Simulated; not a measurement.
# CdSiH₃ClO: geometry optimisation

The task: find the minimum of CdSiH₃ClO nearest to the start.

Method: RKS PBE0-D4/def2-TZVP; program: unnamed code.

**1. Starting geometry**

SMILES `[SiH3][O][Cd][Cl]`, 7 atoms, charge 0, spin multiplicity 1.

Atoms are counted from 1 here; the program's logs count them from 0.

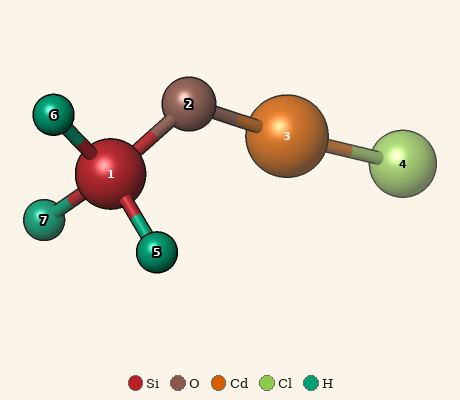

Start geometry, drawn with silicon red, oxygen brown, cadmium orange, chlorine green, hydrogen teal; atoms are numbered from 1 in the order of the file.

As a file:

```xyz
7
charge 0, multiplicity 1
Si    0.2679    1.2134    0.1968
O    -0.4291   -0.1934    0.7704
Cd   -0.5488   -1.9718   -0.0830
Cl   -0.7562   -4.0697   -0.9555
H    -0.3420    1.6650   -1.1116
H     0.0543    2.2934    1.2226
H     1.7539    1.0631   -0.0397
```

**2. Relaxation**

File input.yaml:

```yaml
crystal:
  periodic: [false, false, false]
  atoms:
    - { symbol: Si, position_ang: [0.267855, 1.213353, 0.196808] }
    - { symbol: O, position_ang: [-0.429075, -0.193432, 0.770406] }
    - { symbol: Cd, position_ang: [-0.548822, -1.971794, -0.083012] }
    - { symbol: Cl, position_ang: [-0.756168, -4.069697, -0.95547] }
    - { symbol: H, position_ang: [-0.341996, 1.664992, -1.111615] }
    - { symbol: H, position_ang: [0.054286, 2.293442, 1.222587] }
    - { symbol: H, position_ang: [1.75391, 1.063136, -0.039693] }
basis:
  gaussian: { orbitals: def2-TZVP }
hamiltonian:
  xc: pbe0
  dispersion: d4
output:
  forces: true
relax:
  f_tol: 0.003
  max_steps: 120
```

Run with:

```
> dft run input.yaml --threads 1 --pin off --max-ram 2560MiB --backend cpu --events-out ev --progress --plain --runs-dir out
```

Output:

```text
Warning: RAYON_NUM_THREADS=1 ignored (pool sized by the plan → 1); use --threads N
The last accepted step is kept in <dir> (removed where the run ends without a failure and the disk answers)
Engine: dft, x86_64-unknown-linux-gnu
Functional definition: PBE0
  parameter a = 0.25
  parameter kappa = 0.804
  parameter beta = 0.06672455060314922
  exchange = (1 - a)*pbe_x(kappa = kappa, mu = beta*pi^2/3) + a*exact_x
  correlation = pbe_c(beta = beta)
1239 factors; their error is unknown
mean field evaluation 1: about -27048.1149 eV, gradient 6.3e1 eV
mean field evaluation 2: about -26996.9475 eV, gradient 1.6e2 eV
mean field evaluation 4: about -27054.8309 eV, gradient 1.3e1 eV
mean field evaluation 8: about -27055.1720 eV, gradient 1.3e-1 eV
mean field evaluation 16: about -27055.3214 eV, gradient 1.5e-4 eV
mean field -27055.32142383 eV, -994.2647235703 hartree, gradient 4.7e-5 eV, S^2 0.000000; 0 other end points of the search recorded, 0 dependent functions left out
the calculation of the forces begins
reference -27055.32145998 eV, -994.2647248987 hartree; 31, 31 occupied and 132, 132 virtual orbitals, 1239 factors
relax step   1: F+E_penalty+E_count = -27055.45539645 eV  Δ(F+E_penalty+E_count) = +0.000e0 eV  max|allowed force component| = 7.354e-1 eV/Å  Δτ_max = 0.0000 Å  (27 SCF iters, accepted)
these checks for a lower state are left out or cut short: starts, cluster_reference, orbital_swaps, neighbouring_geometries, increment
1239 factors; their error is unknown
mean field -27055.35708447 eV, -994.2660340746 hartree, gradient 1.7e-5 eV, S^2 0.000000; 0 other end points of the search recorded, 0 dependent functions left out
the calculation of the forces begins
reference -27055.35712046 eV, -994.2660353974 hartree; 31, 31 occupied and 132, 132 virtual orbitals, 1239 factors
relax step   2: F+E_penalty+E_count = -27055.49201589 eV  Δ(F+E_penalty+E_count) = -3.662e-2 eV  max|allowed force component| = 5.513e-1 eV/Å  Δτ_max = 0.0404 Å  (31 SCF iters, accepted)
these checks for a lower state are left out or cut short: starts, cluster_reference, orbital_swaps, neighbouring_geometries, increment
1239 factors; their error is unknown
mean field evaluation 32: about -27055.3669 eV, gradient 1.8e-5 eV
mean field -27055.36686417 eV, -994.2663934720 hartree, gradient 1.8e-5 eV, S^2 0.000000; 0 other end points of the search recorded, 0 dependent functions left out
the calculation of the forces begins
reference -27055.36690003 eV, -994.2663947898 hartree; 31, 31 occupied and 132, 132 virtual orbitals, 1239 factors
relax step   3: F+E_penalty+E_count = -27055.50216480 eV  Δ(F+E_penalty+E_count) = -1.015e-2 eV  max|allowed force component| = 6.100e-2 eV/Å  Δτ_max = 0.0184 Å  (30 SCF iters, accepted)
these checks for a lower state are left out or cut short: starts, cluster_reference, orbital_swaps, neighbouring_geometries, increment
1239 factors; their error is unknown
mean field -27055.36782902 eV, -994.2664289294 hartree, gradient 1.7e-5 eV, S^2 0.000000; 0 other end points of the search recorded, 0 dependent functions left out
the calculation of the forces begins
reference -27055.36786487 eV, -994.2664302470 hartree; 31, 31 occupied and 132, 132 virtual orbitals, 1239 factors
relax step   4: F+E_penalty+E_count = -27055.50297774 eV  Δ(F+E_penalty+E_count) = -8.129e-4 eV  max|allowed force component| = 2.403e-2 eV/Å  Δτ_max = 0.0094 Å  (30 SCF iters, accepted)
these checks for a lower state are left out or cut short: starts, cluster_reference, orbital_swaps, neighbouring_geometries, increment
1239 factors; their error is unknown
mean field -27055.36936275 eV, -994.2664852930 hartree, gradient 1.7e-5 eV, S^2 0.000000; 0 other end points of the search recorded, 0 dependent functions left out
the calculation of the forces begins
reference -27055.36939863 eV, -994.2664866116 hartree; 31, 31 occupied and 132, 132 virtual orbitals, 1239 factors
relax step   5: F+E_penalty+E_count = -27055.50417793 eV  Δ(F+E_penalty+E_count) = -1.200e-3 eV  max|allowed force component| = 2.058e-2 eV/Å  Δτ_max = 0.0418 Å  (29 SCF iters, accepted)
these checks for a lower state are left out or cut short: starts, cluster_reference, orbital_swaps, neighbouring_geometries, increment
1239 factors; their error is unknown
mean field -27055.37013880 eV, -994.2665138125 hartree, gradient 1.6e-5 eV, S^2 0.000000; 0 other end points of the search recorded, 0 dependent functions left out
the calculation of the forces begins
reference -27055.37017472 eV, -994.2665151323 hartree; 31, 31 occupied and 132, 132 virtual orbitals, 1239 factors
relax step   6: F+E_penalty+E_count = -27055.50465101 eV  Δ(F+E_penalty+E_count) = -4.731e-4 eV  max|allowed force component| = 7.160e-3 eV/Å  Δτ_max = 0.0251 Å  (29 SCF iters, accepted)
these checks for a lower state are left out or cut short: starts, cluster_reference, orbital_swaps, neighbouring_geometries, increment
1239 factors; their error is unknown
mean field -27055.37033507 eV, -994.2665210252 hartree, gradient 1.7e-5 eV, S^2 0.000000; 0 other end points of the search recorded, 0 dependent functions left out
the calculation of the forces begins
reference -27055.37037100 eV, -994.2665223457 hartree; 31, 31 occupied and 132, 132 virtual orbitals, 1239 factors
relax step   7: F+E_penalty+E_count = -27055.50469752 eV  Δ(F+E_penalty+E_count) = -4.651e-5 eV  max|allowed force component| = 8.280e-3 eV/Å  Δτ_max = 0.0180 Å  (30 SCF iters, accepted)
these checks for a lower state are left out or cut short: starts, cluster_reference, orbital_swaps, neighbouring_geometries, increment
1239 factors; their error is unknown
mean field evaluation 64: about -27055.3704 eV, gradient 6.5e-5 eV
mean field -27055.37037920 eV, -994.2665226467 hartree, gradient 1.7e-5 eV, S^2 0.000000; 0 other end points of the search recorded, 0 dependent functions left out
the calculation of the forces begins
reference -27055.37041513 eV, -994.2665239671 hartree; 31, 31 occupied and 132, 132 virtual orbitals, 1239 factors
relax step   8: F+E_penalty+E_count = -27055.50474013 eV  Δ(F+E_penalty+E_count) = -4.261e-5 eV  max|allowed force component| = 9.928e-4 eV/Å  Δτ_max = 0.0076 Å  (31 SCF iters, accepted)
these checks for a lower state are left out or cut short: starts, cluster_reference, orbital_swaps, neighbouring_geometries, increment
1239 factors; their error is unknown
mean field -27055.37037681 eV, -994.2665225589 hartree, gradient 1.7e-5 eV, S^2 0.000000; 0 other end points of the search recorded, 0 dependent functions left out
the calculation of the forces begins
reference -27055.37041273 eV, -994.2665238792 hartree; 31, 31 occupied and 132, 132 virtual orbitals, 1239 factors
relax step   9: F+E_penalty+E_count = -27055.50475267 eV  Δ(F+E_penalty+E_count) = -1.254e-5 eV  max|allowed force component| = 1.901e-3 eV/Å  Δτ_max = 0.0081 Å  (31 SCF iters, accepted)
these checks for a lower state are left out or cut short: starts, cluster_reference, orbital_swaps, neighbouring_geometries, increment
1239 factors; their error is unknown
mean field -27055.37038681 eV, -994.2665229265 hartree, gradient 1.6e-5 eV, S^2 0.000000; 0 other end points of the search recorded, 0 dependent functions left out
the calculation of the forces begins
reference -27055.37042273 eV, -994.2665242467 hartree; 31, 31 occupied and 132, 132 virtual orbitals, 1239 factors
relax step  10: F+E_penalty+E_count = -27055.50476601 eV  Δ(F+E_penalty+E_count) = -1.333e-5 eV  max|allowed force component| = 5.048e-3 eV/Å  Δτ_max = 0.0171 Å  (31 SCF iters, accepted)
these checks for a lower state are left out or cut short: starts, cluster_reference, orbital_swaps, neighbouring_geometries, increment
1239 factors; their error is unknown
mean field -27055.37039828 eV, -994.2665233482 hartree, gradient 1.7e-5 eV, S^2 0.000000; 0 other end points of the search recorded, 0 dependent functions left out
the calculation of the forces begins
reference -27055.37043420 eV, -994.2665246683 hartree; 31, 31 occupied and 132, 132 virtual orbitals, 1239 factors
relax step  11: F+E_penalty+E_count = -27055.50477345 eV  Δ(F+E_penalty+E_count) = -7.446e-6 eV  max|allowed force component| = 5.196e-3 eV/Å  Δτ_max = 0.0100 Å  (30 SCF iters, accepted)
these checks for a lower state are left out or cut short: starts, cluster_reference, orbital_swaps, neighbouring_geometries, increment
1239 factors; their error is unknown
mean field -27055.37040302 eV, -994.2665235221 hartree, gradient 1.7e-5 eV, S^2 0.000000; 0 other end points of the search recorded, 0 dependent functions left out
the calculation of the forces begins
reference -27055.37043894 eV, -994.2665248422 hartree; 31, 31 occupied and 132, 132 virtual orbitals, 1239 factors
relax step  12: F+E_penalty+E_count = -27055.50477818 eV  Δ(F+E_penalty+E_count) = -4.723e-6 eV  max|allowed force component| = 4.900e-3 eV/Å  Δτ_max = 0.0011 Å  (32 SCF iters, accepted)
these checks for a lower state are left out or cut short: starts, cluster_reference, orbital_swaps, neighbouring_geometries, increment
1239 factors; their error is unknown
mean field evaluation 96: about -27055.2220 eV, gradient 3.2e-1 eV
mean field -27055.37041282 eV, -994.2665238822 hartree, gradient 1.7e-5 eV, S^2 0.000000; 0 other end points of the search recorded, 0 dependent functions left out
the calculation of the forces begins
reference -27055.37044874 eV, -994.2665252023 hartree; 31, 31 occupied and 132, 132 virtual orbitals, 1239 factors
relax step  13: F+E_penalty+E_count = -27055.50478042 eV  Δ(F+E_penalty+E_count) = -2.246e-6 eV  max|allowed force component| = 9.294e-4 eV/Å  Δτ_max = 0.0015 Å  (31 SCF iters, accepted)
1239 factors; their error is unknown
mean field -27055.37041282 eV, -994.2665238822 hartree, gradient 1.7e-5 eV, S^2 0.000000; 1 other end points of the search recorded, 0 dependent functions left out
the calculation of the forces begins
reference -27055.37044874 eV, -994.2665252023 hartree; 31, 31 occupied and 132, 132 virtual orbitals, 1239 factors
Total energy: -27055.50481634 eV, -994.2714631208 hartree
Atom 0 at     0.268574     1.216415     0.192965 Å, force     0.000548     0.000699    -0.000466 eV/Å
Atom 1 at    -0.394747    -0.191556     0.666232 Å, force    -0.000364    -0.000929    -0.000001 eV/Å
Atom 2 at    -0.545788    -1.981171    -0.099972 Å, force     0.000095     0.000459     0.000217 eV/Å
Atom 3 at    -0.777375    -4.080357    -0.891398 Å, force    -0.000038    -0.000180    -0.000021 eV/Å
Atom 4 at    -0.326158     1.708297    -1.085377 Å, force     0.000069     0.000006     0.000195 eV/Å
Atom 5 at     0.035848     2.238582     1.247499 Å, force    -0.000032    -0.000059     0.000037 eV/Å
Atom 6 at     1.739636     1.089790    -0.029937 Å, force    -0.000277     0.000004     0.000040 eV/Å
Dipole moment:     0.000967     0.002683    -0.000304 e Å
```

It took 67 s on 1 thread of Intel Xeon Platinum 8488C (Sapphire Rapids), shared host; peak memory 0.39 GiB.

The steps of the relaxation:

```
step  energy from step 1 (eV)  largest force component (eV/Å)
   1                   0.0000                          0.7354
   2                  -0.0366                          0.5513
   3                  -0.0468                          0.0610
   4                  -0.0476                          0.0240
   5                  -0.0488                          0.0206
   6                  -0.0493                          0.0072
   7                  -0.0493                          0.0083
   8                  -0.0493                          0.0010
   9                  -0.0494                          0.0019
  10                  -0.0494                          0.0050
  11                  -0.0494                          0.0052
  12                  -0.0494                          0.0049
  13                  -0.0494                          0.0009
```

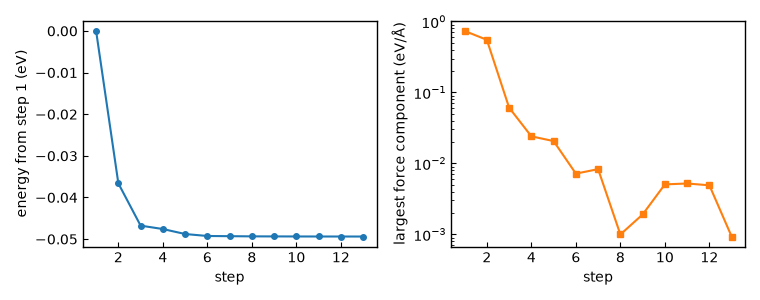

Energy and force, step by step.

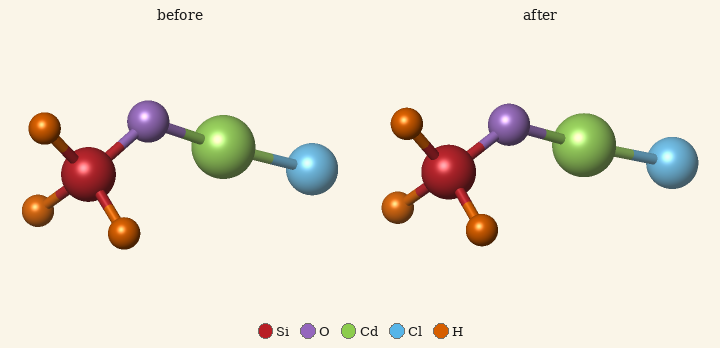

Before and after, at one scale.

Bonds that changed most:

```
   bond  before (Å)  after (Å)  change (Å)
 Si1–O2       1.671      1.627      -0.045
Cd3–Cl4       2.282      2.255      -0.026
 O2–Cd3       1.976      1.953      -0.024
 Si1–H5       1.513      1.493      -0.019
 Si1–H7       1.512      1.493      -0.019
 Si1–H6       1.505      1.487      -0.018
```

**3. Outcome**

```
             quantity      value
        energy gained  0.0494 eV
root mean square move    0.060 Å
        dipole moment     0.01 D
```

What this shows: Bond lengths: Si1–O2 1.627 Å, Si1–H5 1.493 Å, Si1–H6 1.487 Å, Si1–H7 1.493 Å, O2–Cd3 1.953 Å, Cd3–Cl4 2.255 Å. Angles: O2–Si1–H5 111.8°, O2–Si1–H6 109.0°, O2–Si1–H7 111.8°, H5–Si1–H6 108.6°, H5–Si1–H7 107.0°, H6–Si1–H7 108.6°, Si1–O2–Cd3 135.3°, O2–Cd3–Cl4 177.1°. No frequencies were computed here.
